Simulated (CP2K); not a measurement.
# PM6 run of C2H6OSSn (SMILES C[O][Sn][S]C)

What is the energy change on altering one bond length of C2H6OSSn at PM6? 

The results are computed with CP2K 2026.2.

4 further runs of the same task are left out: 1 that didn't finish, 3 set aside as unsound or not needed.

## 1. The structure to begin with

The species is C2H6OSSn (11 atoms), meant as a singlet with charge 0. As SMILES, `C[O][Sn][S]C`. Geometry: a rough force-field guess. This is one conformer, not always the lowest.

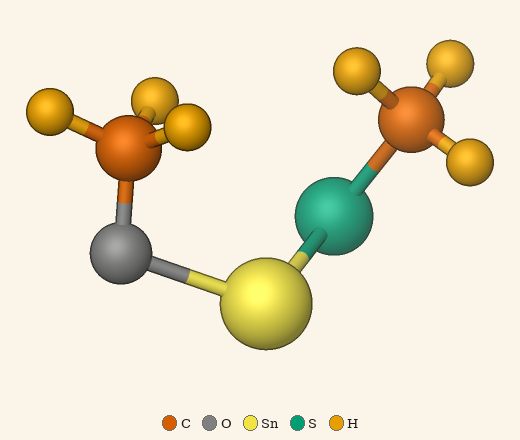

The structure, seen from a chosen angle (carbon orange, oxygen grey, tin yellow, sulfur teal, hydrogen amber).

## 2. Energy and gradient at PM6

File mol.inp:

```
&GLOBAL
  PROJECT mol
  RUN_TYPE ENERGY_FORCE
  PRINT_LEVEL MEDIUM
&END

&FORCE_EVAL
  METHOD Quickstep
  &DFT
    &QS
      METHOD PM6
      EPS_DEFAULT 1.0E-10
      &SE
        &COULOMB
          CUTOFF [angstrom] 50
          RC_RANGE [angstrom] 0
        &END
        &EXCHANGE
          CUTOFF [angstrom] 50
          RC_RANGE [angstrom] 0
        &END
      &END
    &END
    &POISSON
      PERIODIC NONE
      POISSON_SOLVER ANALYTIC
    &END
    &SCF
      SCF_GUESS ATOMIC
      EPS_SCF 1.0E-06
      MAX_SCF 30
      &OT
        MINIMIZER DIIS
        PRECONDITIONER FULL_ALL
      &END
      &OUTER_SCF
        EPS_SCF 1.0E-06
        MAX_SCF 8
      &END
    &END
    &PRINT
      &MOMENTS
        PERIODIC F
        REFERENCE COM
        MAX_MOMENT 1
      &END
      &MO_CUBES
        NLUMO 5
        NHOMO -1
        WRITE_CUBE F
      &END
      &HIRSHFELD OFF
      &END
    &END
  &END
  &SUBSYS
    &CELL
      ABC 12.5 12.7 15.5
      PERIODIC NONE
    &END
    &COORD
      C     -0.446200    -0.303400     1.866500
      O      0.216500    -1.463500     1.771300
      Sn     1.304400    -1.380500     0.109200
      S     -0.000600    -1.076100    -1.824300
      C      0.216500     0.698600    -1.914200
      H     -1.092700    -0.247500     2.787600
      H      0.221700     0.615000     1.899600
      H     -1.160200    -0.144100     0.993800
      H     -0.133800     1.205600    -0.919700
      H     -0.345900     1.129500    -2.730600
      H      1.285900     0.909400    -2.018600
    &END
    &TOPOLOGY
      &CENTER_COORDINATES
      &END
    &END
  &END
  &PRINT
    &FORCES ON
    &END
  &END
&END
```

Launch:

```console
OMP_NUM_THREADS=1 cp2k.psmp mol.inp > mol.out
```

Standard output:

```text
CP2K| version string:                                       CP2K version 2026.2
[...]
 GLOBAL| Method name                                                        CP2K
[...]
 GLOBAL| Run type                                                   ENERGY_FORCE
[...]
                             - Atoms:                                         11
[...]
                             - Spherical basis functions:                     31
[...]
 Number of electrons:                                                         30
[...]
     1 OT DIIS     0.15E+00    0.0     0.28306532       -26.6049263867 -2.66E+01
[...]
    11 OT DIIS     0.15E+00    0.0     0.00000098       -31.8136934041 -8.27E-10
  *** SCF run converged in    11 steps ***
  Core-core repulsion energy [eV]:                           1957.92521455927022
  Core Hamiltonian energy [eV]:                             -1393.85629708484203
  Two-electron integral energy [eV]:                        -2859.52708117739394
  Electronic energy [eV]:                                   -2823.61983767353922
  Total energy [eV]:                                         -865.69462311426867
  Atomic reference energy [eV]:                               865.06466650426478
  Heat of formation [kcal/mol]:                               -14.52714568799899
[...]
 SE_DIPOLE| Moment [Debye]         -0.85574801      -2.82074389      -0.26475361
 SE_DIPOLE| Derivative [a.u.]       0.00000000       0.00000000       0.00000000
 *** WARNING in qs_scf_post_se.F:140 :: Printing of MO cube files not ***
 *** implemented for Semi-Empirical method.                           ***
 ENERGY| Total FORCE_EVAL ( QS ) energy [hartree]            -31.813693404308182
 FORCES| Atomic forces [hartree/bohr]
 FORCES|   Atom     x               y               z               |f|
 FORCES|      1 -5.26530741E-02  7.62891035E-02  5.67616023E-03   9.28686832E-02
 FORCES|      2  2.01016194E-02 -3.99798644E-02 -7.15826845E-04   4.47546318E-02
 FORCES|      3  4.98829189E-02 -2.45798211E-02  1.51349270E-02   5.76327964E-02
 FORCES|      4 -2.98195658E-02 -6.89578595E-03 -2.48977533E-02   3.94544863E-02
 FORCES|      5  2.27814553E-04  2.10669624E-02  3.60927072E-02   4.17917733E-02
 FORCES|      6  1.02996975E-02 -7.81044843E-03 -7.35897076E-03   1.48741831E-02
 FORCES|      7 -6.64029372E-03 -1.25211433E-02  3.42220456E-03   1.45802611E-02
 FORCES|      8  4.91883964E-03 -2.17370473E-03  1.18195070E-02   1.29854042E-02
 FORCES|      9  6.41147403E-03 -1.10295600E-02 -2.96598257E-02   3.22872026E-02
 FORCES|     10 -2.67972694E-03  1.30161251E-03 -4.62158098E-03   5.49855820E-03
 FORCES|     11 -4.97035586E-05  6.33264955E-03 -4.89154844E-03   8.00201018E-03
 FORCES| Sum     4.44089210E-16  1.11022302E-15  9.71445147E-16
 FORCES| Total atomic force                                       1.54062197E-15
[...]
```

It took 1.3 s on 1 thread of Intel Xeon 6975P-C (Granite Rapids), shared host; peak memory 0.18 GiB.

## 3. The distorted shape

File gas.inp:

```
&GLOBAL
 PROJECT gas
 RUN_TYPE ENERGY_FORCE
 PRINT_LEVEL MEDIUM
&END GLOBAL

&FORCE_EVAL
 METHOD QS
 &DFT
  &QS
   METHOD PM6
   EPS_DEFAULT 1.0E-10
   &SE
    &COULOMB
     CUTOFF [angstrom] 50
     RC_RANGE [angstrom] 0
    &END COULOMB
    &EXCHANGE
     CUTOFF [angstrom] 50
     RC_RANGE [angstrom] 0
    &END EXCHANGE
   &END SE
  &END QS
  &POISSON
   PERIODIC NONE
   POISSON_SOLVER ANALYTIC
  &END POISSON
  &SCF
   SCF_GUESS ATOMIC
   EPS_SCF 1.0E-06
   MAX_SCF 30
   &OT
    MINIMIZER DIIS
    PRECONDITIONER FULL_ALL
   &END OT
   &OUTER_SCF
    EPS_SCF 1.0E-06
    MAX_SCF 8
   &END OUTER_SCF
  &END SCF
  &PRINT
   &MOMENTS
    PERIODIC F
    REFERENCE COM
    MAX_MOMENT 1
   &END MOMENTS
   &MO_CUBES
    NLUMO 5
    NHOMO -1
    WRITE_CUBE F
   &END MO_CUBES
   &HIRSHFELD OFF
   &END HIRSHFELD
  &END PRINT
 &END DFT
 &SUBSYS
  &CELL
   ABC 13 12.7 16.4
   PERIODIC NONE
  &END CELL
  &COORD
   C      0.200327    -0.359302     0.945361
   O      0.863027    -1.519402     0.850161
   Sn     1.950927    -1.436402    -0.811939
   S      0.645927    -1.132002    -2.745439
   C      0.863027     0.642698    -2.835339
   H     -1.092700    -0.247500     2.787600
   H      0.868227     0.559098     0.978461
   H     -0.513673    -0.200002     0.072661
   H      0.512727     1.149698    -1.840839
   H      0.300627     1.073598    -3.651739
   H      1.932427     0.853498    -2.939739
  &END COORD
  &TOPOLOGY
   &CENTER_COORDINATES
   &END CENTER_COORDINATES
  &END TOPOLOGY
 &END SUBSYS
 &PRINT
  &FORCES ON
  &END FORCES
 &END PRINT
&END FORCE_EVAL
```

Launch:

```console
OMP_NUM_THREADS=1 cp2k.psmp -i gas.inp -o gas.out
```

Standard output, shortened:

```text
CP2K| version string:                                       CP2K version 2026.2
[...]
 GLOBAL| Method name                                                        CP2K
[...]
 GLOBAL| Run type                                                   ENERGY_FORCE
[...]
                             - Atoms:                                         11
[...]
                             - Spherical basis functions:                     31
[...]
 Number of electrons:                                                         30
[...]
     1 OT DIIS     0.15E+00    0.0     0.25897547       -26.7890554315 -2.68E+01
[...]
    12 OT DIIS     0.15E+00    0.0     0.00000074       -31.5055880590 -7.32E-10
  *** SCF run converged in    12 steps ***
  Core-core repulsion energy [eV]:                           1915.21724161557609
  Core Hamiltonian energy [eV]:                             -1384.07012970958453
  Two-electron integral energy [eV]:                        -2776.91552441311705
  Electronic energy [eV]:                                   -2772.52789191614329
  Total energy [eV]:                                         -857.31065030056686
  Atomic reference energy [eV]:                               865.06466650426478
  Heat of formation [kcal/mol]:                               178.81187572192636
[...]
 SE_DIPOLE| Moment [Debye]          0.22134981      -2.79257569      -1.97927228
 SE_DIPOLE| Derivative [a.u.]       0.00000000       0.00000000       0.00000000
 *** WARNING in qs_scf_post_se.F:140 :: Printing of MO cube files not ***
 *** implemented for Semi-Empirical method.                           ***
 ENERGY| Total FORCE_EVAL ( QS ) energy [hartree]            -31.505588059105051
[...]
```

It took 1.2 s on 1 thread of Intel Xeon 6975P-C (Granite Rapids), shared host; peak memory 0.19 GiB.

## 4. Outcome

Level: PM6.

| quantity | value |
| --- | --- |
| first shape: total energy | -31.81369 Eh |
| first shape: dipole moment | 2.96 D |
| first shape: heat of formation at this unrelaxed shape | -14.5 kcal/mol |
| first shape: largest force on an atom | 4.775 eV/Å |
| distorted shape: total energy | -31.50559 Eh |
| distorted shape: dipole moment | 3.43 D |
| distorted shape: heat of formation at this unrelaxed shape | 178.8 kcal/mol |
| distorted shape: largest force on an atom | 4.644 eV/Å |
| energy change with the C1–H6 bond stretched from 1.127 to 2.254 Å | 8.384 eV |

**Reading.** One bond (distorted shape) is far stretched, which a spin-restricted single reference describes badly. With the C1–H6 bond stretched from 1.127 to 2.254 Å the energy rises by 8.38 eV (193 kcal/mol). The first shape isn't relaxed at this level, so the change isn't measured from a minimum. A restricted reference can't describe the breaking bond well at this length. The largest force (first shape) is 4.78 eV/Å: the shape isn't a stationary point for this species at this level.
